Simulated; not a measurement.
# Dielectric response of Li2O (111) films, part 2 of 4

How well do thin antifluorite Li2O (111) films screen a perpendicular field?

Plane-wave DFT, r2SCAN, built-in PAW.

So far. Step 2 (Relaxing the slab, 6 atoms, units 2): The gap is 3.44 eV, with the valence edge 4.19 eV and the conduction edge 0.75 eV under the upper vacuum level.

### Step 3. Atoms held, 6 atoms, units 2, field 0.05 V/Å

A sawtooth potential applies the field, turning back in the middle of the vacuum. With the dipole correction the typed value is the field outside the slab. The induced dipole is small, so the SCF threshold is tight.

input.yaml

```yaml
crystal:
  lattice:
    - [3.2668333279, -2.9e-09, 0.0]
    - [-1.6334166614, 2.8291606533, 0.0]
    - [0.0, 0.0, 22.0010373655]
  atoms:
    - { symbol: Li, position: [0.6666666667, 0.3333333333, 0.4120724282] }
    - { symbol: O, position: [0.3333333333, 0.6666666667, 0.4399728104] }
    - { symbol: Li, position: [0.0, 0.0, 0.4700201971] }
    - { symbol: Li, position: [0.3333333333, 0.6666666667, 0.5299798002] }
    - { symbol: O, position: [0.0, 0.0, 0.5600271911] }
    - { symbol: Li, position: [0.6666666667, 0.3333333333, 0.587927573] }
kpoints:
  mp_grid: { grid: [12, 12, 1] }
hamiltonian:
  xc: r2scan
scf:
  occupations: { method: fixed }
  convergence: { dr2_threshold: 1.0e-10 }
efield:
  axis: 3
  dipole_correction: true
  ramp_position: 0.97
  ramp_width: 0.06
  amplitude: 0.05
output:
  write_potential: true
  write_density: true
  volumetric_format: npy
```

Started as:

```sh
$ dft run input.yaml --threads 4 --pin off --max-ram 12288MiB --backend cpu --events-out ev --progress --plain --runs-dir out
```

Numbers of over 12 decimals in the logs are rounded to 6 here.

Output:

```text
[...]
Crystal: 6 atoms, lattice volume = 203.342 Å³
Basis set: ecut = 500 eV, 5079 PW (Γ), exchange–correlation on 96×96×648 points (64 copies of the dense FFT grid, shifted against one another)
Bands: 18, of which v1, the nominal top of the filled ones, is band 12 counted from 1 (11 counted from 0)
Symmetry: 6 space group operations
k-points: 19 of 144 (time reversal used)
[...]
SCF iter   1: F=—  HF=-1963.441729 eV  |F-HF|=—  |Δ(HF+E_count)|=         —  Δρ=4.15e-3  dr2=4.31e-2  dr2_τ=1.16e-1  ethr=1.77e-3  p=-0.000 e·Å  D=-1.98e-8 V/Å  ΔV_dip=0.00 eV  dr2_dipole=3.58e-4  V_vac-E_F(+/−)=5.01/4.01 eV  ⟨swp⟩=4.3  Hψ=1479  notcnv=0  defer=70
[...]
SCF iter  11: F=-1963.606486 eV  HF=-1963.606486 eV  |F-HF|=3.87e-12  |Δ(HF+E_count)|=  3.42e-10  Δρ=2.77e-8  dr2=8.20e-13  dr2_τ=3.92e-14  ethr=1.00e-12  p=0.012 e·Å  D=1.03e-2 V/Å  ΔV_dip=-0.23 eV  dr2_dipole=1.18e-15  V_vac-E_F(+/−)=4.56/3.78 eV  ⟨swp⟩=3.2  Hψ=1160  notcnv=0
SCF 1 converged in 11 iterations: F = -1963.606486 eV  dr2 = 8.20e-13
[...]
SCF converged after 11 iterations
[...]
Free energy (F): -1963.606486 eV
[...]
Internal energy: -1963.606486 eV  (E = F + TS)
E sigma→0 (E₀):  -1963.606486 eV
Fermi energy:    -2.559857 eV
Dipole field:    D = 0.010325 V/Å  (p = 0.011603 e·Å, saw-weighted, corrected)
Work function:   not extracted (applied field tilts the vacuum); planar V_es + V_field profile in the machine report
[...]
--- Band table (eV; the first three rows and the last of 19) ---
  k-point 0: bands = [... 8 lower, -2.8000, -2.8000, -2.5599, -2.5599, 0.8226, 1.1413, 1.7896, 2.6038, ... 2 higher]
  k-point 1: bands = [... 8 lower, -2.8974, -2.8683, -2.7057, -2.5965, 0.9523, 1.2550, 1.9200, 2.7255, ... 2 higher]
  k-point 2: bands = [... 8 lower, -3.0672, -3.0413, -2.9915, -2.7016, 1.3294, 1.5958, 2.3091, 3.0903, ... 2 higher]
  k-point 18: bands = [... 8 lower, -4.1718, -3.6647, -3.2363, -3.1951, 5.3688, 5.9847, 6.1046, 6.5277, ... 2 higher]
```

It took 7.1 s on 4 threads of Arm Neoverse V1, shared host; peak memory 0.74 GiB.

In the SCF lines HF is the Harris–Foulkes energy and dr2 the Hartree energy of the density residual, in eV; the loop may stop once dr2 is under the threshold and the program's other checks hold. Hψ counts applications of the Hamiltonian.

Numbers from this step:

| Item | Value |
| --- | --- |
| gap on the k-mesh | 3.382 eV |
| dipole along the normal | 0.01160 e·Å |

The dipole is 0.0116 e·Å, and the gap on the mesh 3.382 eV.

### Step 4. Atoms held, 6 atoms, units 2, field -0.05 V/Å

Edit input.yaml of step 3 so:

```diff
@@ -24,3 +24,3 @@
   ramp_width: 0.06
-  amplitude: 0.05
+  amplitude: -0.05
 output:
```

Output:

```text
[...]
Crystal: 6 atoms, lattice volume = 203.342 Å³
Basis set: ecut = 500 eV, 5079 PW (Γ), exchange–correlation on 96×96×648 points (64 copies of the dense FFT grid, shifted against one another)
Bands: 18, of which v1, the nominal top of the filled ones, is band 12 counted from 1 (11 counted from 0)
Symmetry: 6 space group operations
k-points: 19 of 144 (time reversal used)
[...]
k-point 0: bands = [... 8 lower, -2.8000, -2.8000, -2.5599, -2.5599, 0.8226, 1.1413, 1.7896, 2.6038, ... 2 higher]
  k-point 1: bands = [... 8 lower, -2.8974, -2.8683, -2.7057, -2.5965, 0.9523, 1.2550, 1.9200, 2.7255, ... 2 higher]
  k-point 2: bands = [... 8 lower, -3.0672, -3.0413, -2.9915, -2.7016, 1.3294, 1.5958, 2.3091, 3.0903, ... 2 higher]
  k-point 18: bands = [... 8 lower, -4.1718, -3.6647, -3.2363, -3.1951, 5.3688, 5.9847, 6.1046, 6.5277, ... 2 higher]
[key lines of the parts left out:]
SCF converged after 11 iterations
Free energy (F): -1963.606486 eV
Fermi energy:    -2.559857 eV
Dipole field:    D = -0.010325 V/Å  (p = -0.011603 e·Å, saw-weighted, corrected)
```

It took 7.1 s on 4 threads; peak memory 0.74 GiB; 27 s of CPU time.

The dipole is -0.0116 e·Å, and the gap on the mesh 3.382 eV.

### Step 5. Response with the atoms held, 6 atoms, units 2

This step: plane-wave DFT, r2SCAN, built-in PAW; response to a field along the normal, atoms held.

The two fields give this film's response with the atoms held: the electronic part.

This step gave:

- equivalent conductor thickness p/(ε₀AE): 4.543 Å
- distance between the outer atoms: 3.869 Å
- thickness: 5.335 Å

Local field over the applied field, running mean. From the potentials at -0.05 and 0.05 V/Å; running mean over 2.667 Å, taken twice. The local field over applied field by z:

| z (Å) | local field over applied field |
| --- | --- |
| 5 | 0.991 |
| 6 | 0.951 |
| 7 | 0.825 |
| 8 | 0.606 |
| 9 | 0.400 |
| 10 | 0.307 |
| 11 | 0.299 |
| 12 | 0.307 |
| 13 | 0.400 |
| 14 | 0.605 |
| 15 | 0.825 |
| 16 | 0.951 |
| 17 | 0.991 |

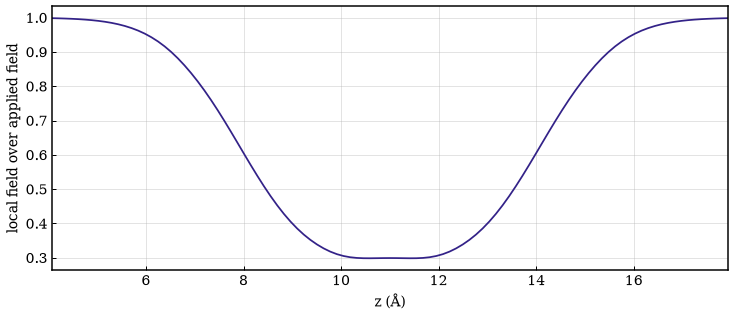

Local field over applied field against z.

The induced electron density oscillates, so the rows of the table below give means over windows of 1 Å about each position, cut where the curve ends. Its maxima inside the range that stand out by 2 % of the span (Å: e/Å³ per V/Å): 8.6: 0.00318, 9.8: 0.00122, 11.5: 0.00367, 12.6: 0.00123. Its minima: 9.4: -0.00123, 10.5: -0.00367, 12.2: -0.00122, 13.4: -0.00318.

Electrons, planar mean, per unit field. Induced electron density against z; means over each step:

```
z (Å)  induced electron density (e/Å³ per V/Å)
    5                                   1.8e-5
    6                                   1.3e-4
    7                                   7.1e-4
    8                                  0.00234
    9                                  0.00140
   10                                 -0.00113
   11                                  -3.7e-6
   12                                  0.00113
   13                                 -0.00140
   14                                 -0.00234
   15                                  -7.1e-4
   16                                  -1.3e-4
   17                                  -1.8e-5
```

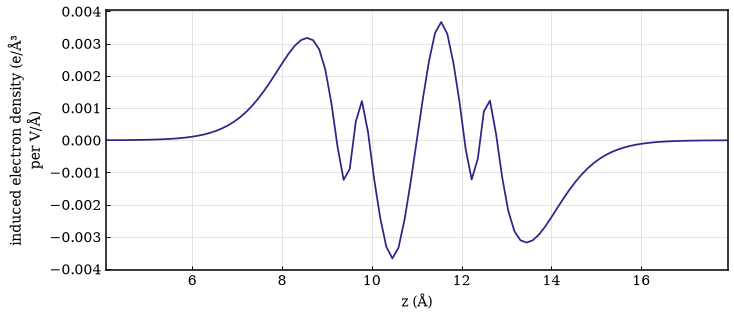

Induced electron density against z.

By hand: between -0.05 and 0.05 V/Å the dipole changes by 0.02321 e·Å, a slope of 0.2321 e·Å²/V. A perfect conductor of thickness t has p = ε₀AEt, so t = 180.95 × 0.2321 / 9.242 = 4.54 Å (e/ε₀ = 180.95 V·Å, A in Å²).

The induced dipole is that of a conductor 4.54 Å thick.

### Step 6. Relaxing in the field, 6 atoms, field 0.05 V/Å

This step: plane-wave DFT, r2SCAN, built-in PAW.

Now the atoms may follow the field. A weak field makes forces of meV/Å to tens of meV/Å, so the force tolerance is set well below the usual one.

Edit input.yaml of step 4 so:

```diff
@@ -24,3 +24,6 @@
   ramp_width: 0.06
-  amplitude: -0.05
+  amplitude: 0.05
+relax:
+  f_tol: 0.0006
+  max_steps: 70
 output:
```

Output:

```text
[...]
Crystal: 6 atoms, lattice volume = 203.342 Å³
Basis set: ecut = 500 eV, 5079 PW (Γ), exchange–correlation on 96×96×648 points (64 copies of the dense FFT grid, shifted against one another)
Bands: 18, of which v1, the nominal top of the filled ones, is band 12 counted from 1 (11 counted from 0)
Symmetry: 6 space group operations
k-points: 19 of 144 (time reversal used)
[...]
SCF iter   1: F=—  HF=-1963.441730 eV  |F-HF|=—  |Δ(HF+E_count)|=         —  Δρ=4.15e-3  dr2=4.31e-2  dr2_τ=1.16e-1  ethr=1.77e-3  p=-0.000 e·Å  D=-1.98e-8 V/Å  ΔV_dip=0.00 eV  dr2_dipole=3.58e-4  V_vac-E_F(+/−)=5.01/4.01 eV  ⟨swp⟩=4.3  Hψ=1479  notcnv=0  defer=70
[...]
SCF iter  10: F=-1963.606486 eV  HF=-1963.606486 eV  |F-HF|=3.21e-10  |Δ(HF+E_count)|=  8.34e-10  Δρ=2.23e-7  dr2=4.80e-11  dr2_τ=6.13e-12  ethr=1.00e-12  p=0.012 e·Å  D=1.03e-2 V/Å  ΔV_dip=-0.23 eV  dr2_dipole=1.79e-14  V_vac-E_F(+/−)=4.56/3.78 eV  ⟨swp⟩=6.7  Hψ=1399  notcnv=0
SCF 1 converged in 10 iterations: F = -1963.606486 eV  dr2 = 4.80e-11
[...]
relax step   1: F+E_penalty+E_count = -1963.60648574 eV  Δ(F+E_penalty+E_count) = +0.000e0 eV  max|allowed force component| = 2.892e-2 eV/Å  Δτ_max = 0.0000 Å  (10 SCF iters, accepted)
[...]
SCF iter   7: F=-1963.606557 eV  HF=-1963.606557 eV  |F-HF|=1.07e-11  |Δ(HF+E_count)|=   1.14e-9  Δρ=7.42e-8  dr2=9.06e-12  dr2_τ=5.70e-13  ethr=1.00e-12  p=0.014 e·Å  D=1.22e-2 V/Å  ΔV_dip=-0.27 eV  dr2_dipole=3.76e-13  V_vac-E_F(+/−)=4.54/3.81 eV  ⟨swp⟩=6.6  Hψ=1408  notcnv=0
SCF 2 converged in 7 iterations: F = -1963.606557 eV  dr2 = 9.06e-12
relax step   2: F+E_penalty+E_count = -1963.60655662 eV  Δ(F+E_penalty+E_count) = -7.088e-5 eV  max|allowed force component| = 1.024e-2 eV/Å  Δτ_max = 0.0012 Å  (7 SCF iters, accepted)
SCF iter   1: F=—  HF=-1963.606520 eV  |F-HF|=—  |Δ(HF+E_count)|=         —  Δρ=3.33e-5  dr2=1.30e-5  dr2_τ=3.27e-5  ethr=4.25e-7  p=0.014 e·Å  D=1.22e-2 V/Å  ΔV_dip=-0.27 eV  dr2_dipole=4.16e-6  V_vac-E_F(+/−)=4.54/3.81 eV  ⟨swp⟩=2.0  Hψ=794  notcnv=0  defer=62
[...]
SCF iter   6: F=-1963.606566 eV  HF=-1963.606566 eV  |F-HF|=2.41e-10  |Δ(HF+E_count)|=   1.39e-9  Δρ=3.29e-7  dr2=9.24e-11  dr2_τ=1.39e-11  ethr=1.00e-12  p=0.015 e·Å  D=1.32e-2 V/Å  ΔV_dip=-0.29 eV  dr2_dipole=5.25e-12  V_vac-E_F(+/−)=4.53/3.82 eV  ⟨swp⟩=5.1  Hψ=1585  notcnv=0
SCF 3 converged in 6 iterations: F = -1963.606566 eV  dr2 = 9.24e-11
[...]
relax step   3: F+E_penalty+E_count = -1963.60656594 eV  Δ(F+E_penalty+E_count) = -9.322e-6 eV  max|allowed force component| = 7.459e-4 eV/Å  Δτ_max = 0.0006 Å  (6 SCF iters, accepted)
SCF iter   1: F=—  HF=-1963.606566 eV  |F-HF|=—  |Δ(HF+E_count)|=         —  Δρ=2.10e-6  dr2=1.71e-8  dr2_τ=1.35e-8  ethr=4.40e-9  p=0.015 e·Å  D=1.32e-2 V/Å  ΔV_dip=-0.29 eV  dr2_dipole=2.34e-9  V_vac-E_F(+/−)=4.53/3.82 eV  ⟨swp⟩=2.0  Hψ=874  notcnv=0  defer=31
[...]
SCF iter   4: F=-1963.606566 eV  HF=-1963.606566 eV  |F-HF|=2.73e-11  |Δ(HF+E_count)|=  9.28e-11  Δρ=1.90e-7  dr2=4.37e-11  dr2_τ=5.81e-12  ethr=1.00e-12  p=0.015 e·Å  D=1.32e-2 V/Å  ΔV_dip=-0.29 eV  dr2_dipole=1.58e-12  V_vac-E_F(+/−)=4.53/3.82 eV  ⟨swp⟩=6.0  Hψ=1357  notcnv=0
SCF 4 converged in 4 iterations: F = -1963.606566 eV  dr2 = 4.37e-11
relax step   4: F+E_penalty+E_count = -1963.60656602 eV  Δ(F+E_penalty+E_count) = -8.059e-8 eV  max|allowed force component| = 2.368e-4 eV/Å  Δτ_max = 0.0001 Å  (4 SCF iters, accepted)
NSCF: frozen V_eff on 19 k-points
the band table was solved once a step of the walk had ended and its energy, with any forces and stress, was formed, with the checks that follow a solve (2996 applications of the Hamiltonian). They found nothing against the state; the energy, forces and stress were not computed again (output.eigenvalues in the input reference)
[...]
SCF iter   2: F=-1963.606566 eV  HF=-1963.606566 eV  |F-HF|=9.32e-12  |Δ(HF+E_count)|=  3.30e-11  Δρ=1.02e-7  dr2=1.59e-11  dr2_τ=1.73e-12  ethr=1.00e-12  p=0.015 e·Å  D=1.32e-2 V/Å  ΔV_dip=-0.29 eV  dr2_dipole=1.17e-12  V_vac-E_F(+/−)=4.53/3.82 eV  ⟨swp⟩=6.0  Hψ=1323  notcnv=0
SCF 5 converged in 2 iterations: F = -1963.606566 eV  dr2 = 1.59e-11
[...]
SCF converged after 2 iterations
[...]
Free energy (F): -1963.606566 eV
[...]
Internal energy: -1963.606566 eV  (E = F + TS)
E sigma→0 (E₀):  -1963.606566 eV
Fermi energy:    -2.561318 eV
Dipole field:    D = 0.013185 V/Å  (p = 0.014817 e·Å, saw-weighted, corrected)
Work function:   not extracted (applied field tilts the vacuum); planar V_es + V_field profile in the machine report
[...]
--- Forces (eV/Å), atoms counted from 1 ---
  atom   1  Li     0.00000000     0.00000000    -0.00014415
  atom   2  O     -0.00000000     0.00000000    -0.00004959
  atom   3  Li     0.00000000    -0.00000000     0.00025717
  atom   4  Li    -0.00000000     0.00000000     0.00026194
  atom   5  O      0.00000000    -0.00000000    -0.00003990
  atom   6  Li     0.00000000    -0.00000000    -0.00013945
  max |Σ_I F_I| component: 1.46e-4 eV/Å
--- Band table (eV; the first three rows and the last of 19) ---
  k-point 0: bands = [... 8 lower, -2.7982, -2.7982, -2.5613, -2.5613, 0.8451, 1.1190, 1.8048, 2.5932, ... 2 higher]
  k-point 1: bands = [... 8 lower, -2.8955, -2.8666, -2.7074, -2.5978, 0.9764, 1.2311, 1.9354, 2.7148, ... 2 higher]
  k-point 2: bands = [... 8 lower, -3.0667, -3.0399, -2.9927, -2.7025, 1.3574, 1.5679, 2.3250, 3.0794, ... 2 higher]
  k-point 18: bands = [... 8 lower, -4.1824, -3.6649, -3.2217, -3.2094, 5.3696, 6.0180, 6.0722, 6.5365, ... 2 higher]
--- Relaxed structure (4 steps of the walk, 4 accepted, 0 SCFs on fresh bases) ---
  F+E_penalty+E_count = -1963.60656602 eV   max|allowed force component| = 2.368e-4 eV/Å
  atoms:
    - { symbol: Li, position: [0.666667, 0.333333, 0.412144] }
    - { symbol: O, position: [0.333333, 0.666667, 0.439889] }
    - { symbol: Li, position: [0, 0, 0.470031] }
    - { symbol: Li, position: [0.333333, 0.666667, 0.529990] }
    - { symbol: O, position: [0, 0, 0.559944] }
    - { symbol: Li, position: [0.666667, 0.333333, 0.588001] }
```

Wall time 18 s (4 threads); peak memory 0.78 GiB; 68 s of CPU time.

No atom moved by 0.005 Å in the relaxation.

Numbers from this step:

| Item | Value |
| --- | --- |
| gap on the k-mesh | 3.406 eV |
| dipole along the normal | 0.01482 e·Å |

The relaxation took 4 steps and lowered the energy by 8.0e-5 eV; the largest force on the free atoms ends at 2.4e-4 eV/Å.

The dipole is 0.0148 e·Å, and the gap on the mesh 3.406 eV.

### Step 7. Field on, atoms free, 6 atoms, field -0.05 V/Å

The opposite sign, again from the field-free geometry; the difference of the two cancels what relaxes without a field.

Edit input.yaml of step 6 so:

```diff
@@ -24,3 +24,3 @@
   ramp_width: 0.06
-  amplitude: 0.05
+  amplitude: -0.05
 relax:
```

Output:

```text
[...]
Crystal: 6 atoms, lattice volume = 203.342 Å³
Basis set: ecut = 500 eV, 5079 PW (Γ), exchange–correlation on 96×96×648 points (64 copies of the dense FFT grid, shifted against one another)
Bands: 18, of which v1, the nominal top of the filled ones, is band 12 counted from 1 (11 counted from 0)
Symmetry: 6 space group operations
k-points: 19 of 144 (time reversal used)
[...]
F+E_penalty+E_count = -1963.60656602 eV   max|allowed force component| = 2.369e-4 eV/Å
  atoms:
    - { symbol: Li, position: [0.666667, 0.333333, 0.411999] }
    - { symbol: O, position: [0.333333, 0.666667, 0.440056] }
    - { symbol: Li, position: [0, 0, 0.470010] }
    - { symbol: Li, position: [0.333333, 0.666667, 0.529969] }
    - { symbol: O, position: [0, 0, 0.560111] }
    - { symbol: Li, position: [0.666667, 0.333333, 0.587856] }
[key lines of the parts left out:]
SCF converged after 2 iterations
Free energy (F): -1963.606566 eV
Fermi energy:    -2.561318 eV
Dipole field:    D = -0.013185 V/Å  (p = -0.014817 e·Å, saw-weighted, corrected)
```

The job ended after 18 s (4 threads; peak memory 0.78 GiB).

No atom moved by 0.005 Å in the relaxation.

The relaxation took 4 steps and lowered the energy by 8.0e-5 eV; the largest force on the free atoms ends at 2.4e-4 eV/Å.

The dipole is -0.0148 e·Å, and the gap on the mesh 3.406 eV.

### Step 8. Response with the atoms relaxed, 6 atoms, units 2

This step: plane-wave DFT, r2SCAN, built-in PAW; response to a field along the normal, atoms relaxed.

The two relaxed runs give the static response.

Numbers from this step:

```
equivalent conductor thickness p/(ε₀AE) : 5.802 Å
```

Local field over the applied field, running mean. From the potentials at -0.05 and 0.05 V/Å; running mean over 2.667 Å, taken twice. The local field over applied field by z:

```
z (Å)  local field over applied field
    5                           0.993
    6                           0.962
    7                           0.763
    8                           0.495
    9                           0.188
   10                           0.139
   11                           0.103
   12                           0.139
   13                           0.187
   14                           0.495
   15                           0.762
   16                           0.962
   17                           0.993
```

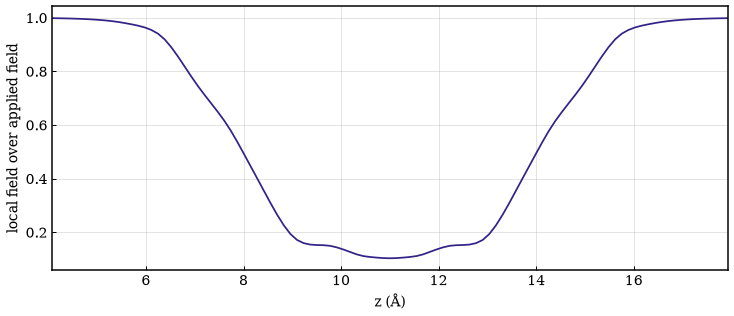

Local field over applied field, plotted against z.

The induced dipole is that of a conductor 5.80 Å thick.

[end of part 2 of 4]

[Logs are printed without paths, hosts, clocks, repeated set-up lines and the standing remarks that a program may print on its own settings, such as how far it seeks lower states.]

[Hosts, paths, dates, database ids (printed as entryN), source tags and the programs' standing remarks are cut or masked in the printed files.]

[Maps of the electrostatic potential energy from the program leave out the sawtooth potential of an applied field or a dipole correction, so their vacuum need not be flat; planar profiles and work functions include it.]
